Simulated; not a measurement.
**GaP2: what a guessed cell relaxes into**

Where does this trial cell of GaP2 go when cell and atoms are let free?

Computed with an electronic-structure code (DFT PBE, scalar-relativistic, plane waves, PAW, unless a step's input says otherwise).

**1. The starting structure**

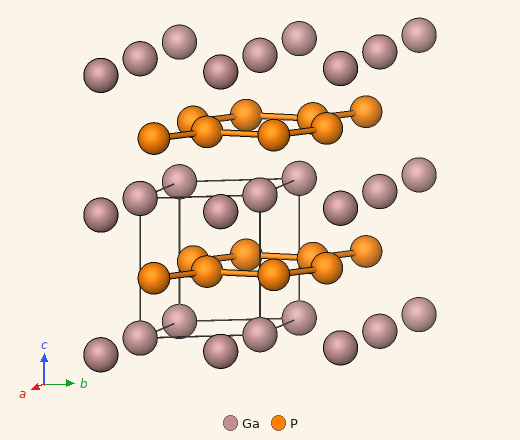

The starting structure, seen slightly off an axis (gallium pink, phosphorus orange). 2×2×2 cells are drawn. Atoms on the faces are drawn again on the opposite ones.

Coordinates:

```xyz
3
Lattice="3.7275 0.0000 0.0000 -1.8637 3.2281 0.0000 0.0000 0.0000 4.3070" Properties=species:S:1:pos:R:3 pbc="T T T"
Ga    0.0000    0.0000    0.0000
P     0.0000    2.1520    2.1535
P     1.8637    1.0760    2.1535
```

The cell is invented: species swapped into a database cell of ErB2 (P6/mmm, No. 191), with Ga on the Er sites and P on the B sites. Lengths come from tabulated atomic sizes and are only a guess.

**2. The guess as it stands, on a coarse mesh**

input.yaml reads:

```yaml
crystal:
  lattice:
    - [3.72745085, 0.0, 0.0]
    - [-1.86372543, 3.22806713, 0.0]
    - [0.0, 0.0, 4.307024]
  atoms:
    - { symbol: Ga, position: [0.0, 0.0, 0.0] }
    - { symbol: P, position: [0.33333333, 0.66666667, 0.5] }
    - { symbol: P, position: [0.66666667, 0.33333333, 0.5] }
basis:
  ecutwfc: 420
kpoints:
  mp_grid: { grid: [6, 6, 4] }
hamiltonian:
  xc: pbe
scf:
  occupations: { method: gaussian, width: 0.1 }
  lower_state_search: "off"
output:
  forces: true
  stress: true
  eigenvalues: true
```

Launch:

```console
$ dft run input.yaml --threads 1 --pin off --max-ram 2560MiB --backend cpu --events-out ev --progress --plain --runs-dir out
```

Output (excerpt; [...] marks lines left out):

```text
Warning: RAYON_NUM_THREADS=1 ignored (pool sized by the plan → 1); use --threads N
[...]
Pseudopotentials: kind: paw
Pseudopotential: Ga, paw, valence charge 13, recommended cutoff 420 eV (normal), Ga.paw
Pseudopotential: P, paw, valence charge 5, recommended cutoff 420 eV (normal), P.paw
Functional definition: PBE
[...]
Crystal: 3 atoms, lattice volume = 51.824 Å³
Basis set: ecut = 420 eV, 1011 PW (Γ), exchange–correlation on 50×50×60 points (8 copies of the dense FFT grid, shifted against one another)
Bands: 16, of which v1, the nominal top of the filled ones, is band 12 counted from 1 (11 counted from 0)
Symmetry: 24 space group operations
Space group: P6/mmm (ITA 191), of the structure as read, at distance tolerance 3.7e-5 Å
k-points: 21 of 144
[...]
SCF iter   1: F=—  HF=-5292.486188 eV  |F-HF|=—  |Δ(HF+E_count)|=         —  Δρ=2.66e-3  dr2=2.75e-3  ethr=1.77e-3  ⟨swp⟩=6.2  Hψ=1988  notcnv=0
[...]
SCF iter   6: F=-5292.486001 eV  HF=-5292.486001 eV  |F-HF|=1.41e-7  |Δ(HF+E_count)|=   4.13e-7  Δρ=1.68e-5  dr2=8.79e-8  ethr=4.35e-10  ⟨swp⟩=7.4  Hψ=2071  notcnv=0
[...]
SCF converged after 6 iterations
Free energy (F): -5292.486001 eV
[...]
E sigma→0 (E₀):  -5292.478012 eV
Entropy (-TS):   -0.015979 eV (-5.326 meV/atom)
Fermi energy:    9.451708 eV
[...]
--- Forces (eV/Å), atoms counted from 1 ---
  atom   1  Ga     0.00000000     0.00000000     0.00000000
  atom   2  P      0.00000000     0.00000000    -0.00000000
  atom   3  P     -0.00000000    -0.00000000     0.00000000
[...]
--- Stress (GPa, compression-positive) ---
       19.891430       0.000000       0.000000
        0.000000      19.891430       0.000000
        0.000000       0.000000      -2.100988
  P = ⅓ Tr σ = 12.5606 GPa (125.606 kbar)
--- Band table (eV; the first three rows and the last of 21) ---
  k-point 0: bands = ["-6.3427", "-5.3021", "-5.3021", "-5.2814", "-5.2814", "-5.2657", "3.7179", "4.4500", "4.6236", "4.6236", "6.4706", "9.1961", "9.1961", "13.3223", "14.2344", "16.9045"]
[...]
```

Run time: 3.1 s. Hardware: 1 thread of Intel Xeon at 2.50GHz (Skylake/Cascade Lake), shared host; peak memory 0.32 GiB.

The probe gives pressure 12.6 GPa, largest force 0.00 eV/Å, gap on this mesh none (metal). A cheap, loose relaxation comes first.

**3. Coarse relaxation**

input.yaml, as its differences from that of step 2:

```diff
@@ -22 +22,6 @@
   eigenvalues: true
+relax:
+  adjacent_minimum: "off"
+  f_tol: 0.04
+  max_steps: 70
+  cell: { stress_tol: 0.4 }
```

Launch:

```console
$ dft run input.yaml --threads 1 --pin off --max-ram 2560MiB --backend cpu --events-out ev --progress --plain --runs-dir out
```

Output:

```text
Warning: RAYON_NUM_THREADS=1 ignored (pool sized by the plan → 1); use --threads N
Engine: dft, x86_64-unknown-linux-gnu
Pseudopotentials: kind: paw
Pseudopotential: Ga, paw, valence charge 13, recommended cutoff 420 eV (normal), Ga.paw
Pseudopotential: P, paw, valence charge 5, recommended cutoff 420 eV (normal), P.paw
Functional definition: PBE
  parameter kappa = 0.804
  parameter beta = 0.06672455060314922
  exchange = pbe_x(kappa = kappa, mu = beta*pi^2/3)
  correlation = pbe_c(beta = beta)
Crystal: 3 atoms, lattice volume = 51.824 Å³
Basis set: ecut = 420 eV, 1011 PW (Γ), exchange–correlation on 50×50×60 points (8 copies of the dense FFT grid, shifted against one another)
Bands: 16, of which v1, the nominal top of the filled ones, is band 12 counted from 1 (11 counted from 0)
Symmetry: 24 space group operations
Space group: P6/mmm (ITA 191), of the structure as read, at distance tolerance 3.7e-5 Å
k-points: 21 of 144
Non-local potential: Ga, projectors of the file, l = 0: 2, l = 1: 2, l = 2: 3, l = 3: 1
Non-local potential: P, projectors of the file, l = 0: 2, l = 1: 2, l = 2: 2
PAW form: soft (Blöchl's): semilocal exchange-correlation on the pseudo side does not see the compensation charge
PAW one-centre angular grid: Ga, 590 points (default); XC on 64 Gauss nodes
PAW one-centre angular grid: P, 110 points (default); XC on 64 Gauss nodes
Initial density: superposition of atomic densities (neutral atoms: chi_scale 0, normalization atom), corrected by the library's trained network
Initial wavefunctions: pseudopotential atomic-orbital guess
Functional: x = pbe(κ = 0.804, μ = 0.2195149727645171), c = pbe(β = 0.06672455060314922)
SCF iter   1: F=—  HF=-5292.486161 eV  |F-HF|=—  |Δ(HF+E_count)|=         —  Δρ=2.66e-3  dr2=2.75e-3  ethr=1.77e-3  ⟨swp⟩=6.1  Hψ=1987  notcnv=0
preconditioner: auto → none  [metal: Δε(μ)=0.023 eV  Ē_g=13.057 eV  σ=0.100 eV  W_gap=0.13  n_scr=8 (ndim 8)  ℏωp=24.7 eV  f_vac=0.000  D(μ)=3.27/eV (n_scr^D=28)  sad-step TF]
SCF iter   2: F=—  HF=-5292.485728 eV  |F-HF|=—  |Δ(HF+E_count)|=   4.33e-4  Δρ=1.72e-3  dr2=1.34e-3  ethr=1.20e-5  ⟨swp⟩=2.4  Hψ=759  notcnv=0  defer=1
SCF iter   3: F=—  HF=-5292.486252 eV  |F-HF|=—  |Δ(HF+E_count)|=   5.24e-4  Δρ=8.75e-4  dr2=3.85e-4  ethr=5.81e-6  ⟨swp⟩=2.0  Hψ=579  notcnv=0  defer=2
SCF iter   4: F=—  HF=-5292.486015 eV  |F-HF|=—  |Δ(HF+E_count)|=   2.37e-4  Δρ=2.31e-4  dr2=1.84e-5  ethr=1.67e-6  ⟨swp⟩=2.0  Hψ=539  notcnv=0  defer=1
SCF iter   5: F=—  HF=-5292.486001 eV  |F-HF|=—  |Δ(HF+E_count)|=   1.36e-5  Δρ=6.53e-5  dr2=1.16e-6  ethr=7.99e-8  ⟨swp⟩=2.0  Hψ=569  notcnv=0  defer=1
SCF iter   6: F=-5292.486001 eV  HF=-5292.486001 eV  |F-HF|=1.39e-7  |Δ(HF+E_count)|=   4.24e-7  Δρ=1.67e-5  dr2=8.87e-8  ethr=4.35e-10  ⟨swp⟩=7.3  Hψ=2081  notcnv=0
SCF 1 converged in 6 iterations: F = -5292.486001 eV  dr2 = 8.87e-8
relax step   1: F+E_penalty+E_count = -5292.48600130 eV  Δ(F+E_penalty+E_count) = +0.000e0 eV  max|allowed force component| = 8.142e-16 eV/Å  Δτ_max = 0.0000 Å  P = +12.561 GPa  Ω = 51.824 Å³  (6 SCF iters, dr2 threshold 1.00e-7 eV, accepted)
Crystal: 3 atoms, lattice volume = 54.050 Å³
Basis set: ecut = 420 eV, 1081 PW (Γ), exchange–correlation on 50×50×60 points (8 copies of the dense FFT grid, shifted against one another)
Initial density: handed on by an earlier stage of this run
Initial wavefunctions: those handed on with the density
iter 1 solved again at ethr=5.04e-5 eV; its pass at ethr=3.10e-3 eV (dr2=1.16e-2 eV) is discarded
SCF iter   1: F=—  HF=-5292.961279 eV  |F-HF|=—  |Δ(HF+E_count)|=         —  Δρ=5.29e-3  dr2=1.17e-2  ethr=5.04e-5  ⟨swp⟩=2.0  Hψ=2862  notcnv=0
preconditioner: auto → none  [insulator: Δε(μ)=0.119 eV  Ē_g=12.838 eV  σ=0.100 eV  W_gap=0.52  n_scr=8 (ndim 8)  ℏωp=24.2 eV  f_vac=0.000  D(μ)=2.12/eV (n_scr^D=20)  ε∞_Penn≈4.6]
SCF iter   2: F=—  HF=-5292.958166 eV  |F-HF|=—  |Δ(HF+E_count)|=   3.11e-3  Δρ=2.37e-3  dr2=2.10e-3  ethr=5.04e-5  ⟨swp⟩=1.1  Hψ=344  notcnv=0
SCF iter   3: F=—  HF=-5292.957843 eV  |F-HF|=—  |Δ(HF+E_count)|=   3.23e-4  Δρ=2.44e-4  dr2=3.92e-5  ethr=9.11e-6  ⟨swp⟩=2.0  Hψ=475  notcnv=0
SCF iter   4: F=—  HF=-5292.957832 eV  |F-HF|=—  |Δ(HF+E_count)|=   1.16e-5  Δρ=7.77e-5  dr2=2.54e-6  ethr=1.70e-7  ⟨swp⟩=2.0  Hψ=556  notcnv=0
SCF iter   5: F=—  HF=-5292.957831 eV  |F-HF|=—  |Δ(HF+E_count)|=   6.21e-7  Δρ=2.62e-5  dr2=2.83e-7  ethr=1.11e-8  ⟨swp⟩=2.0  Hψ=576  notcnv=0
SCF iter   6: F=-5292.957831 eV  HF=-5292.957831 eV  |F-HF|=7.37e-9  |Δ(HF+E_count)|=   2.23e-7  Δρ=6.17e-6  dr2=2.14e-8  ethr=1.23e-9  ⟨swp⟩=7.0  Hψ=1882  notcnv=0
SCF 2 converged in 6 iterations: F = -5292.957831 eV  dr2 = 2.14e-8
relax step   2: F+E_penalty+E_count = -5292.95783096 eV  Δ(F+E_penalty+E_count) = -4.718e-1 eV  max|allowed force component| = 1.480e-15 eV/Å  Δτ_max = 0.0000 Å  P = +6.375 GPa  Ω = 54.050 Å³  energy of the carried Pulay correction = -5.068e-4 eV  (6 SCF iters, dr2 threshold 3.00e-7 eV, accepted)
Crystal: 3 atoms, lattice volume = 55.541 Å³
Basis set: ecut = 420 eV, 1117 PW (Γ), exchange–correlation on 50×50×60 points (8 copies of the dense FFT grid, shifted against one another)
iter 1 solved again at ethr=7.03e-5 eV; its pass at ethr=3.10e-3 eV (dr2=1.62e-2 eV) is discarded
SCF iter   1: F=—  HF=-5293.163145 eV  |F-HF|=—  |Δ(HF+E_count)|=         —  Δρ=4.86e-3  dr2=1.63e-2  ethr=7.03e-5  ⟨swp⟩=2.0  Hψ=2916  notcnv=0
preconditioner: auto → none  [insulator: Δε(μ)=0.143 eV  Ē_g=12.691 eV  σ=0.100 eV  W_gap=0.65  n_scr=8 (ndim 8)  ℏωp=23.9 eV  f_vac=0.000  D(μ)=1.70/eV (n_scr^D=8)  ε∞_Penn≈4.5]
SCF iter   2: F=—  HF=-5293.157842 eV  |F-HF|=—  |Δ(HF+E_count)|=   5.30e-3  Δρ=1.87e-3  dr2=1.65e-3  ethr=7.03e-5  ⟨swp⟩=2.3  Hψ=445  notcnv=0
SCF iter   3: F=—  HF=-5293.157495 eV  |F-HF|=—  |Δ(HF+E_count)|=   3.46e-4  Δρ=2.62e-4  dr2=2.92e-5  ethr=7.17e-6  ⟨swp⟩=2.1  Hψ=530  notcnv=0
SCF iter   4: F=—  HF=-5293.157505 eV  |F-HF|=—  |Δ(HF+E_count)|=   9.56e-6  Δρ=2.30e-4  dr2=1.40e-5  ethr=1.27e-7  ⟨swp⟩=3.0  Hψ=695  notcnv=0
SCF iter   5: F=—  HF=-5293.157496 eV  |F-HF|=—  |Δ(HF+E_count)|=   8.73e-6  Δρ=7.69e-5  dr2=1.44e-6  ethr=6.07e-8  ⟨swp⟩=2.4  Hψ=617  notcnv=0
SCF iter   6: F=—  HF=-5293.157495 eV  |F-HF|=—  |Δ(HF+E_count)|=   9.74e-7  Δρ=1.79e-5  dr2=1.07e-7  ethr=1.30e-9  ⟨swp⟩=7.4  Hψ=1942  notcnv=0
SCF iter   7: F=-5293.157495 eV  HF=-5293.157495 eV  |F-HF|=1.53e-8  |Δ(HF+E_count)|=   1.17e-7  Δρ=4.25e-6  dr2=4.82e-9  ethr=4.65e-10  ⟨swp⟩=4.9  Hψ=1316  notcnv=0
SCF 3 converged in 7 iterations: F = -5293.157495 eV  dr2 = 4.82e-9
relax step   3: F+E_penalty+E_count = -5293.15749520 eV  Δ(F+E_penalty+E_count) = -1.997e-1 eV  max|allowed force component| = 6.168e-16 eV/Å  Δτ_max = 0.0000 Å  P = +0.524 GPa  Ω = 55.541 Å³  energy of the carried Pulay correction = -8.344e-4 eV  (7 SCF iters, dr2 threshold 3.00e-7 eV, accepted)
[... 11 lines left out ...]
relax step   4: F+E_penalty+E_count = -5293.16799934 eV  Δ(F+E_penalty+E_count) = -1.050e-2 eV  max|allowed force component| = 9.499e-16 eV/Å  Δτ_max = 0.0000 Å  P = +0.093 GPa  Ω = 55.154 Å³  energy of the carried Pulay correction = -7.496e-4 eV  (6 SCF iters, dr2 threshold 3.00e-7 eV, accepted)
[... 12 lines left out ...]
relax step   5: F+E_penalty+E_count = -5293.19701369 eV  Δ(F+E_penalty+E_count) = -2.901e-2 eV  max|allowed force component| = 2.914e-16 eV/Å  Δτ_max = 0.0000 Å  P = -0.519 GPa  Ω = 53.400 Å³  energy of the carried Pulay correction = -3.590e-4 eV  (6 SCF iters, dr2 threshold 3.00e-7 eV, accepted)
[... 12 lines left out ...]
relax step   6: F+E_penalty+E_count = -5293.17809696 eV  Δ(F+E_penalty+E_count) = +1.892e-2 eV  max|allowed force component| = 1.036e-15 eV/Å  Δτ_max = 0.0000 Å  P = +0.621 GPa  Ω = 51.006 Å³  energy of the carried Pulay correction = +1.953e-4 eV  (6 SCF iters, dr2 threshold 3.00e-7 eV, rejected (line search))
[... 11 lines left out ...]
relax step   7: F+E_penalty+E_count = -5293.19743743 eV  Δ(F+E_penalty+E_count) = -4.237e-4 eV  max|allowed force component| = 2.837e-16 eV/Å  Δτ_max = 0.0000 Å  P = +0.406 GPa  Ω = 52.006 Å³  energy of the carried Pulay correction = -3.943e-5 eV  (6 SCF iters, accepted)
[... 12 lines left out ...]
relax step   8: F+E_penalty+E_count = -5293.19971534 eV  Δ(F+E_penalty+E_count) = -2.278e-3 eV  max|allowed force component| = 7.401e-16 eV/Å  Δτ_max = 0.0000 Å  P = -0.053 GPa  Ω = 52.697 Å³  energy of the carried Pulay correction = -1.989e-4 eV  (6 SCF iters, dr2 threshold 3.00e-7 eV, accepted)
Basis set: ecut = 420 eV, 1007 PW (Γ), exchange–correlation on 60×60×48 points (8 copies of the dense FFT grid, shifted against one another)
Initial wavefunctions: pseudopotential atomic-orbital guess (no wavefunctions were taken with the density)
iter 1 solved again at ethr=2.63e-7 eV; its pass at ethr=3.10e-3 eV (dr2=6.05e-5 eV) is discarded
SCF iter   1: F=—  HF=-5293.200331 eV  |F-HF|=—  |Δ(HF+E_count)|=         —  Δρ=1.40e-3  dr2=2.99e-5  ethr=2.63e-7  ⟨swp⟩=3.7  Hψ=2962  notcnv=0
preconditioner: auto → none  [insulator: Δε(μ)=0.173 eV  Ē_g=12.805 eV  σ=0.100 eV  W_gap=0.78  n_scr=8 (ndim 8)  ℏωp=24.5 eV  f_vac=0.000  D(μ)=0.95/eV (n_scr^D=8)  ε∞_Penn≈4.7]
SCF iter   2: F=—  HF=-5293.204596 eV  |F-HF|=—  |Δ(HF+E_count)|=   4.26e-3  Δρ=7.07e-4  dr2=9.87e-6  ethr=1.30e-7  ⟨swp⟩=2.0  Hψ=567  notcnv=0
SCF iter   3: F=—  HF=-5293.205893 eV  |F-HF|=—  |Δ(HF+E_count)|=   1.30e-3  Δρ=1.75e-4  dr2=8.80e-7  ethr=4.29e-8  ⟨swp⟩=2.0  Hψ=560  notcnv=0
SCF iter   4: F=—  HF=-5293.205973 eV  |F-HF|=—  |Δ(HF+E_count)|=   7.96e-5  Δρ=1.62e-5  dr2=1.45e-8  ethr=3.83e-9  ⟨swp⟩=2.0  Hψ=573  notcnv=0
iter 5 did not close the SCF: its close was put off for the readings that it lacked (scf_convergence_deferred on its scf_iter line)
SCF iter   5: F=-5293.205973 eV  HF=-5293.205973 eV  |F-HF|=3.83e-8  |Δ(HF+E_count)|=   5.96e-7  Δρ=4.24e-6  dr2=1.15e-9  ethr=6.30e-11  ⟨swp⟩=2.3  Hψ=581  notcnv=0
SCF iter   6: F=-5293.205973 eV  HF=-5293.205973 eV  |F-HF|=9.09e-11  |Δ(HF+E_count)|=   3.83e-8  Δρ=3.33e-7  dr2=3.00e-11  ethr=5.02e-12  ⟨swp⟩=4.8  Hψ=1634  notcnv=0
SCF 9 converged in 6 iterations: F = -5293.205973 eV  dr2 = 3.00e-11
relax step   9: F+E_penalty+E_count = -5293.20597323 eV  Δ(F+E_penalty+E_count) = -6.258e-3 eV  max|allowed force component| = 1.160e-15 eV/Å  Δτ_max = 0.0000 Å  P = +0.159 GPa  Ω = 52.697 Å³  stress off target by 2.96e-1 GPa  SCF on the basis re-selected at this cell (its energy is not comparable with the rows above)  (6 SCF iters)
basis re-selected at this cell: Δ(F+E_penalty+E_count) = -6.258e-3 eV, ΔP = +0.212 GPa vs the last step (what re-selecting the basis moved, of the pressure what is left beyond the Pulay correction that the steps carried, after the strain that the cell walked since its last selection, with what the two solves' SCF thresholds leave and, on support functions, any second-order correction that the steps lacked; it is no measure of the basis error at this ecutwfc). The dense FFT grid was sized anew with the basis: this SCF ran on 30×30×24 points, the steps before it on 25×25×30, so part of this shift can come from that change (see relax.cell in the input reference). This SCF's stress stands 2.96e-1 GPa from its target on what of the cell is left free (relax.cell.stress_tol is 4.00e-1 GPa) and its largest allowed force component is 1.16e-15 eV/Å (relax.f_tol is 4.00e-2 eV/Å): within both
SCF converged after 6 iterations
Free energy (F): -5293.205973 eV
Harris-Foulkes:  -5293.205973 eV  (|F-HF|=9.09e-11)
Internal energy: -5293.201222 eV  (E = F + TS)
E sigma→0 (E₀):  -5293.203598 eV
Entropy (-TS):   -0.004751 eV (-1.584 meV/atom)
Fermi energy:    9.032942 eV
--- Per-component energies (eV) ---
  E_band       = -12.613351
  E_kinetic    = 252.713914
  E_local      = -2104.312874  (includes V_loc(G=0)·N_el)
  E_nonlocal   = 489.568114
  E_hartree    = 973.903337
  E_xc         = -191.429061
  E_vxc        = -178.510267  (∫ρ·V_xc dr)
  E_paw        = -3123.594276  (= ΣΔE_a)
  E_vpaw       = -419.878940  (= ΣTr[D̂ρ^β])
  E_aug_tail   = -0.000101  (compensation charges beyond the density's cutoff)
  E_ewald      = -1590.050275
  E_smearing   = -0.004751  (= −TS)
  E_closure    = -0.000000  (closes the sum)
  Σ components = -5293.205973   (vs F -5293.205973, Δ=0.00e0)
--- Forces (eV/Å), atoms counted from 1 ---
  atom   1  Ga     0.00000000     0.00000000     0.00000000
  atom   2  P     -0.00000000     0.00000000     0.00000000
  atom   3  P      0.00000000     0.00000000    -0.00000000
  max |Σ_I F_I| component: 7.40e-17 eV/Å
--- Stress (GPa, compression-positive) ---
        0.295919      -0.000000      -0.000000
       -0.000000       0.295919      -0.000000
       -0.000000      -0.000000      -0.114971
  P = ⅓ Tr σ = 0.1590 GPa (1.590 kbar)
--- Band table (eV; the first three rows and the last of 21) ---
  k-point 0: bands = ["-5.6011", "-5.5614", "-5.5614", "-5.5391", "-5.5391", "-5.3872", "3.6865", "4.7201", "4.7201", "6.0161", "6.0908", "7.7229", "7.7229", "12.5183", "12.5344", "17.2668"]
  k-point 1: bands = ["-5.5568", "-5.5568", "-5.5546", "-5.5546", "-5.5485", "-5.0119", "2.6299", "4.0010", "4.9020", "4.9020", "8.3592", "8.3592", "8.7957", "11.1740", "14.0190", "14.6882"]
  k-point 2: bands = ["-5.5699", "-5.5699", "-5.5521", "-5.5521", "-5.5182", "-4.4870", "0.9396", "4.3885", "5.1041", "5.1041", "9.4424", "9.4424", "10.0144", "10.9250", "11.4859", "12.3965"]
  k-point 20: bands = ["-5.6279", "-5.6279", "-5.5457", "-5.5457", "-5.5034", "-1.6682", "-1.6682", "2.2789", "4.4812", "4.8175", "4.8175", "10.6209", "10.6209", "11.1023", "14.9901", "14.9901"]
--- Relaxed structure (8 steps of the walk, 7 accepted, 1 SCFs on fresh bases) ---
  F+E_penalty+E_count = -5293.20597323 eV   max|allowed force component| = 1.160e-15 eV/Å   (the final SCF, on the basis selected at the relaxed cell)
  cell:  # Å, volume = 52.6970 Å³
    - [4.120869438505963, 3.191437255681261e-9, 3.338347010373817e-27]
    - [-2.0604347220168466, 3.5687776178293604, 3.733061738742448e-18]
    - [-4.598091619127307e-33, 4.980809217485353e-18, 3.5832547742617304]
  atoms:
    - { symbol: Ga, position: [2.201077229698373e-34, -9.943669448096305e-35, 0.0] }
    - { symbol: P, position: [0.33333333333333326, 0.6666666666666666, 0.5] }
    - { symbol: P, position: [0.6666666666666666, 0.3333333333333334, 0.5] }
```

Run time: 31 s. Hardware: 1 thread of Intel Xeon at 2.50GHz (Skylake/Cascade Lake), shared host; peak memory 0.34 GiB.

Step by step:

| step | E - E(step 1) (eV/cell) | largest force component (eV/Å) | pressure (GPa) | volume (Å³) |
| --- | --- | --- | --- | --- |
| 1 | 0.0000 | 0.0000 | 12.56 | 51.82 |
| 2 | -0.4718 | 0.0000 | 6.38 | 54.05 |
| 3 | -0.6715 | 0.0000 | 0.52 | 55.54 |
| 4 | -0.6820 | 0.0000 | 0.09 | 55.15 |
| 5 | -0.7110 | 0.0000 | -0.52 | 53.40 |
| 6 | -0.6921 | 0.0000 | 0.62 | 51.01 |
| 7 | -0.7114 | 0.0000 | 0.41 | 52.01 |
| 8 | -0.7137 | 0.0000 | -0.05 | 52.70 |
| 9 | -0.7200 | 0.0000 | 0.16 | 52.70 |

Step 1 is the start. Step 9 repeats the geometry before it on a plane-wave basis chosen anew for that cell, so its energy need not be comparable with the rows above. Step 6 was tried and not accepted.

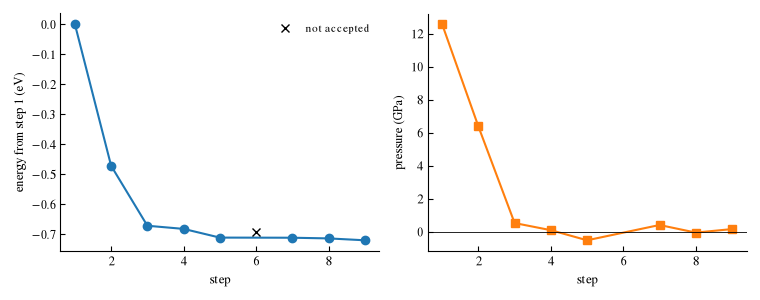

Energy and pressure along the relaxation.

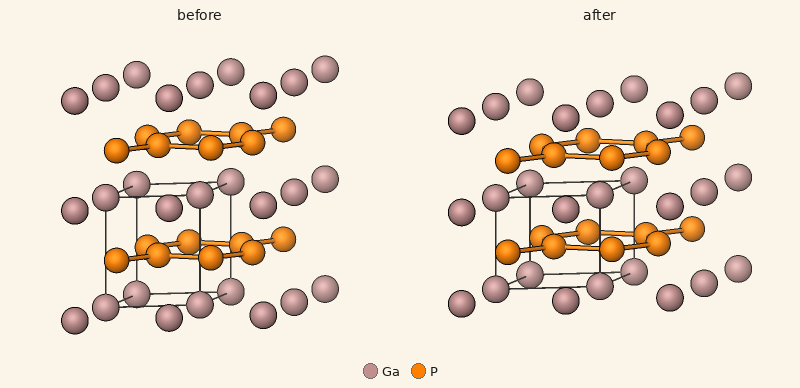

Before and after, at one scale.

|  | before | after | change |
| --- | --- | --- | --- |
| a (Å) | 3.727 | 4.121 | +10.6 % |
| b (Å) | 3.727 | 4.121 | +10.6 % |
| c (Å) | 4.307 | 3.583 | -16.8 % |
| volume (Å³/atom) | 17.27 | 17.57 | +1.7 % |
| shortest distance (Å) | 2.152 | 2.379 | +10.6 % |
| space group (0.01 Å) | P6/mmm | P6/mmm | same |

The run keeps the 24 symmetry operations of the start, so it could not have lowered the symmetry.

(Continued in part 2 of 2.)
